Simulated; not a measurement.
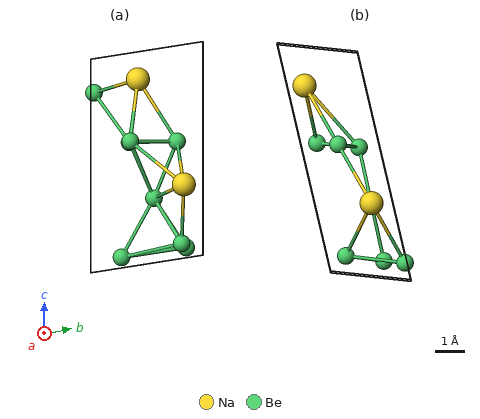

The structure of solid NaBe4 (a generated structure, set up in P1) (coarse preliminary run) before (left) and after (right) a relaxation, at one scale.

Style: ball-and-stick. Shown: the cell of the calculation, reduced to other axes, along the a axis. Lengths and directions refer to the drawn axes.

Method: DFT PBE, scalar-relativistic, plane waves, PAW. Set-up: plane-wave cutoff 420 eV; k-point mesh 6 × 6 × 6; occupations gaussian; smearing width 0.2 eV; no spin polarisation; cell and atoms relaxed; force threshold 0.025 eV/Å; at most 60 steps.

Q: Describe what moved and what it gained.

A: The run was cut off at its time limit before the relaxation converged, so the last structure is only a point on the way. After 14 accepted moves (15 points after the start) the energy has fallen by 4.708 eV per cell of the calculation. Largest force component: 2.4 eV/Å at the start, 0.0096 eV/Å at the end. Pressure: 4.16 GPa at the start and 0.12 GPa at the end. At 1 point the geometry stayed and the basis and grid were re-selected for the new cell (energy shift of 55.8 meV per cell of the calculation at most each time). The largest moves relative to the cell, 0.95 Å, are those of Be atoms. Largest moves by element: Be 0.95 Å, Na 0.57 Å. The volume changes by −9.2 %, with a 4.603 → 5.657 Å (+22.9 %), b 4.632 → 4.020 Å (−13.2 %), c 7.854 → 8.735 Å (+11.2 %), α 74.6° → 90.1°, β 74.2° → 71.1°, γ 60.4° → 45.3°. Some distances before and after: Be–Na 5.640 → 2.858 Å, Be–Na 5.223 → 2.800 Å, Be–Na 5.174 → 2.857 Å, Be–Na 5.292 → 3.004 Å. New bonds form: Be–Be (2.62 → 1.93 Å). Bonds break: Be–Na (2.57 → 4.07 Å). Bond angles that change, for instance: Na–Be–Na 109.4° → 179.9°, Be–Be–Be 116.2° → 179.8°, Na–Be–Na 119.8° → 179.9°. Within 0.06 Å the space group is P1 at the start and Cccm at the end; at a tighter tolerance small leftover displacements or strains of the cell lower it. The run took 9.8 min on 1 thread of Arm Neoverse V2, with other jobs on the host, peak memory 0.59 GiB.
